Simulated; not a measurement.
IrP₂: single-point calculation

IrP₂ (3 atoms in the cell), computed with DFT, PBE, plane waves, PAW.

The structure was built on a prototype by a generator; it need not be a known phase. The run did not end well. Figures and captions count atoms from 1; the log counts them from 0 in places.

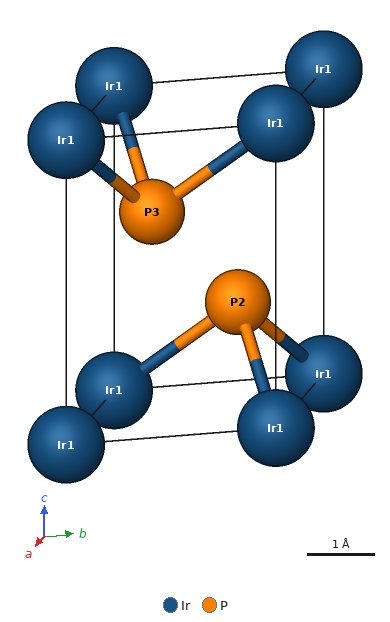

The structure as given in the input (ball-and-stick view of the cell of the calculation, seen slightly off an axis; atoms are numbered from 1 in the order of the input).

**The input**
```yaml
crystal:
  lattice:
    - [3.314017076005, 0.0, 0.0]
    - [-1.657008538002, 2.870022976396, 0.0]
    - [0.0, 0.0, 4.7461021782]
  atoms:
    - { symbol: Ir, position: [0.0, 0.0, 0.0] }
    - { symbol: P, position: [0.3333333333333, 0.6666666666667, 0.3127984508] }
    - { symbol: P, position: [0.6666666666667, 0.3333333333333, 0.6872015492] }
basis:
  ecutwfc: 420
  ecutrho_ratio: 4
kpoints:
  mp_grid: { grid: [12, 12, 8] }
hamiltonian:
  xc: pbe
scf:
  occupations: { method: gaussian, width: 0.05 }
  mixing: { algorithm: anderson, beta: 0.95, ndim: 1, preconditioner: none }
  max_iter: 60
output:
  forces: true
  stress: true
```

Run on 2 threads of Arm Neoverse V2, 24 GiB of memory available, shared host.

Run as:
```bash
dft run input.yaml --threads 2 --pin off --max-ram 2662MiB --backend cpu --events-out ev --progress --plain --runs-dir out
```

**Log**
```
Engine: dft, aarch64-unknown-linux-gnu
Pseudopotentials: kind: paw
Pseudopotential: Ir, paw, valence charge 17, recommended cutoff 420 eV (normal), Ir.paw
Pseudopotential: P, paw, valence charge 5, recommended cutoff 420 eV (normal), P.paw
Functional definition: PBE
  parameter kappa = 0.804
  parameter beta = 0.06672455060314922
  exchange = pbe_x(kappa = kappa, mu = beta*pi^2/3)
  correlation = pbe_c(beta = beta)
Crystal: 3 atoms, lattice volume = 45.142 Å³
Basis set: ecut = 420 eV, 915 PW (Γ), exchange–correlation on 48×48×64 points (8 copies of the dense FFT grid, shifted against one another)
Bands: 18, of which v1, the nominal top of the filled ones, is band 14 counted from 1 (13 counted from 0)
Symmetry: 12 space group operations
Space group: P-3m1 (ITA 164), of the structure as read, at distance tolerance 3.6e-5 Å
k-points: 131 of 1152
Non-local potential: Ir, projectors of the file, l = 0: 3, l = 1: 2, l = 2: 2, l = 3: 1
Non-local potential: P, projectors of the file, l = 0: 2, l = 1: 2, l = 2: 2
PAW form: soft (Blöchl's): semilocal exchange-correlation on the pseudo side does not see the compensation charge
PAW one-centre angular grid: Ir, 590 points (default); XC on 64 Gauss nodes
PAW one-centre angular grid: P, 110 points (default); XC on 64 Gauss nodes
Initial density: superposition of atomic densities (neutral atoms: chi_scale 0, normalization atom), corrected by the library's trained network
Initial wavefunctions: pseudopotential atomic-orbital guess
Functional: x = pbe(κ = 0.804, μ = 0.2195149727645171), c = pbe(β = 0.06672455060314922)
SCF iter   1: F=—  HF=-13446.954474 eV  |F-HF|=—  |Δ(HF+E_count)|=         —  Δρ=6.84e-3  dr2=2.71e-2  ethr=1.77e-3  ⟨swp⟩=6.0  Hψ=12673  notcnv=0
SCF iter   2: F=—  HF=-13447.037162 eV  |F-HF|=—  |Δ(HF+E_count)|=   8.27e-2  Δρ=2.38e-2  dr2=6.24e-1  ethr=1.01e-4  ⟨swp⟩=3.0  Hψ=5979  notcnv=0  defer=56
SCF iter   3: F=—  HF=-13449.115054 eV  |F-HF|=—  |Δ(HF+E_count)|=    2.08e0  Δρ=1.05e-1  dr2=1.22e1  ethr=1.01e-4  ⟨swp⟩=5.1  Hψ=7582  notcnv=0  defer=56
SCF iter   4: F=—  HF=-13491.737455 eV  |F-HF|=—  |Δ(HF+E_count)|=    4.26e1  Δρ=4.58e-1  dr2=2.66e2  ethr=1.01e-4  ⟨swp⟩=7.8  Hψ=11506  notcnv=0  defer=72
SCF iter   5: F=—  HF=-13937.634940 eV  |F-HF|=—  |Δ(HF+E_count)|=    4.46e2  Δρ=9.94e-1  dr2=1.15e3  ethr=1.01e-4  ⟨swp⟩=16.7  Hψ=26411  notcnv=0  defer=209
SCF iter   6: F=—  HF=-14759.586198 eV  |F-HF|=—  |Δ(HF+E_count)|=    8.22e2  Δρ=1.84e0  dr2=4.24e3  ethr=1.01e-4  ⟨swp⟩=23.7  Hψ=54391  notcnv=0  defer=423
SCF iter   7: F=—  HF=-16965.112970 eV  |F-HF|=—  |Δ(HF+E_count)|=    2.21e3  Δρ=2.37e0  dr2=5.51e3  ethr=1.01e-4  ⟨swp⟩=22.6  Hψ=59097  notcnv=0  defer=143
SCF iter   8: F=—  HF=-16026.819546 eV  |F-HF|=—  |Δ(HF+E_count)|=    9.38e2  Δρ=2.50e0  dr2=6.12e3  ethr=1.01e-4  ⟨swp⟩=25.5  Hψ=62315  notcnv=0  defer=364
SCF iter   9: F=—  HF=-17494.465255 eV  |F-HF|=—  |Δ(HF+E_count)|=    1.47e3  Δρ=2.58e0  dr2=6.28e3  ethr=1.01e-4  ⟨swp⟩=22.2  Hψ=61686  notcnv=0  defer=102
SCF iter  10: F=—  HF=-16184.133198 eV  |F-HF|=—  |Δ(HF+E_count)|=    1.31e3  Δρ=2.57e0  dr2=6.26e3  ethr=1.01e-4  ⟨swp⟩=24.9  Hψ=63538  notcnv=1  defer=379
SCF iter  11: F=—  HF=-17474.907101 eV  |F-HF|=—  |Δ(HF+E_count)|=    1.29e3  Δρ=2.57e0  dr2=6.26e3  ethr=1.01e-4  ⟨swp⟩=21.8  Hψ=61044  notcnv=0  defer=109
SCF iter  12: F=—  HF=-16181.037802 eV  |F-HF|=—  |Δ(HF+E_count)|=    1.29e3  Δρ=2.57e0  dr2=6.26e3  ethr=1.01e-4  ⟨swp⟩=25.5  Hψ=63776  notcnv=0  defer=369
SCF iter  13: F=—  HF=-17475.455405 eV  |F-HF|=—  |Δ(HF+E_count)|=    1.29e3  Δρ=2.57e0  dr2=6.26e3  ethr=1.01e-4  ⟨swp⟩=21.8  Hψ=61124  notcnv=0  defer=106
SCF iter  14: F=—  HF=-16181.013288 eV  |F-HF|=—  |Δ(HF+E_count)|=    1.29e3  Δρ=2.57e0  dr2=6.26e3  ethr=1.01e-4  ⟨swp⟩=25.1  Hψ=64131  notcnv=0  defer=384
SCF iter  15: F=—  HF=-17475.439871 eV  |F-HF|=—  |Δ(HF+E_count)|=    1.29e3  Δρ=2.57e0  dr2=6.26e3  ethr=1.01e-4  ⟨swp⟩=22.0  Hψ=61545  notcnv=0  defer=110
SCF iter  16: F=—  HF=-16181.000962 eV  |F-HF|=—  |Δ(HF+E_count)|=    1.29e3  Δρ=2.57e0  dr2=6.26e3  ethr=1.01e-4  ⟨swp⟩=25.6  Hψ=64205  notcnv=0  defer=365
SCF iter  17: F=—  HF=-17475.437987 eV  |F-HF|=—  |Δ(HF+E_count)|=    1.29e3  Δρ=2.57e0  dr2=6.26e3  ethr=1.01e-4  ⟨swp⟩=21.9  Hψ=61345  notcnv=0  defer=112
SCF iter  18: F=—  HF=-16180.989060 eV  |F-HF|=—  |Δ(HF+E_count)|=    1.29e3  Δρ=2.57e0  dr2=6.26e3  ethr=1.01e-4  ⟨swp⟩=25.0  Hψ=63854  notcnv=0  defer=386
SCF iter  19: F=—  HF=-17475.415511 eV  |F-HF|=—  |Δ(HF+E_count)|=    1.29e3  Δρ=2.57e0  dr2=6.26e3  ethr=1.01e-4  ⟨swp⟩=22.0  Hψ=61311  notcnv=0  defer=112
SCF iter  20: F=—  HF=-16180.987332 eV  |F-HF|=—  |Δ(HF+E_count)|=    1.29e3  Δρ=2.57e0  dr2=6.26e3  ethr=1.01e-4  ⟨swp⟩=25.2  Hψ=64163  notcnv=0  defer=365
SCF iter  21: F=—  HF=-17475.424481 eV  |F-HF|=—  |Δ(HF+E_count)|=    1.29e3  Δρ=2.57e0  dr2=6.26e3  ethr=1.01e-4  ⟨swp⟩=22.0  Hψ=61481  notcnv=0  defer=105
SCF iter  22: F=—  HF=-16180.997421 eV  |F-HF|=—  |Δ(HF+E_count)|=    1.29e3  Δρ=2.57e0  dr2=6.26e3  ethr=1.01e-4  ⟨swp⟩=24.6  Hψ=64032  notcnv=0  defer=404
SCF iter  23: F=—  HF=-17475.439038 eV  |F-HF|=—  |Δ(HF+E_count)|=    1.29e3  Δρ=2.57e0  dr2=6.26e3  ethr=1.01e-4  ⟨swp⟩=21.9  Hψ=61421  notcnv=0  defer=111
SCF iter  24: F=—  HF=-16180.997380 eV  |F-HF|=—  |Δ(HF+E_count)|=    1.29e3  Δρ=2.57e0  dr2=6.26e3  ethr=1.01e-4  ⟨swp⟩=25.1  Hψ=63726  notcnv=0  defer=376
SCF iter  25: F=—  HF=-17475.447207 eV  |F-HF|=—  |Δ(HF+E_count)|=    1.29e3  Δρ=2.57e0  dr2=6.26e3  ethr=1.01e-4  ⟨swp⟩=21.9  Hψ=61421  notcnv=0  defer=110
SCF iter  26: F=—  HF=-16181.005622 eV  |F-HF|=—  |Δ(HF+E_count)|=    1.29e3  Δρ=2.57e0  dr2=6.26e3  ethr=1.01e-4  ⟨swp⟩=26.1  Hψ=64453  notcnv=1  defer=371
SCF iter  27: F=—  HF=-17475.449031 eV  |F-HF|=—  |Δ(HF+E_count)|=    1.29e3  Δρ=2.57e0  dr2=6.26e3  ethr=1.01e-4  ⟨swp⟩=22.0  Hψ=61177  notcnv=0  defer=110
SCF iter  28: F=—  HF=-16180.990935 eV  |F-HF|=—  |Δ(HF+E_count)|=    1.29e3  Δρ=2.57e0  dr2=6.26e3  ethr=1.01e-4  ⟨swp⟩=25.5  Hψ=63907  notcnv=1  defer=373
SCF iter  29: F=—  HF=-17475.430074 eV  |F-HF|=—  |Δ(HF+E_count)|=    1.29e3  Δρ=2.57e0  dr2=6.26e3  ethr=1.01e-4  ⟨swp⟩=21.8  Hψ=61451  notcnv=0  defer=116
SCF iter  30: F=—  HF=-16180.982163 eV  |F-HF|=—  |Δ(HF+E_count)|=    1.29e3  Δρ=2.57e0  dr2=6.26e3  ethr=1.01e-4  ⟨swp⟩=25.3  Hψ=64426  notcnv=0  defer=376
SCF iter  31: F=—  HF=-17475.456273 eV  |F-HF|=—  |Δ(HF+E_count)|=    1.29e3  Δρ=2.57e0  dr2=6.26e3  ethr=1.01e-4  ⟨swp⟩=21.8  Hψ=61892  notcnv=0  defer=112
```

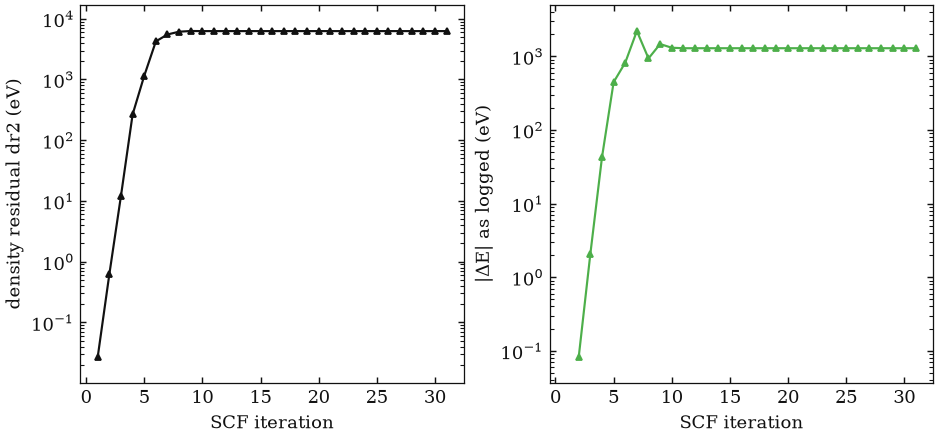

Convergence of the self-consistent field: density residual dr2 and size of the energy change against the SCF iteration. The run ended after 31 iterations.

**What the run reported**

- outcome: stopped at the time limit
- space group (tolerance 0.01 Å): P-3m1 (164)
- wall time: 60 s (CPU time 2 min)
- peak memory: 0.32 GiB

**Diagnosis**

A setting was made wrong on purpose: mixing far too strong (`scf.mixing`). Undamped mixing lets the charge slosh. The run was cut off by its time limit, so the output is incomplete. The program warns: Warning: RAYON_NUM_THREADS=2 ignored (pool sized by the plan → 2); use --threads N.
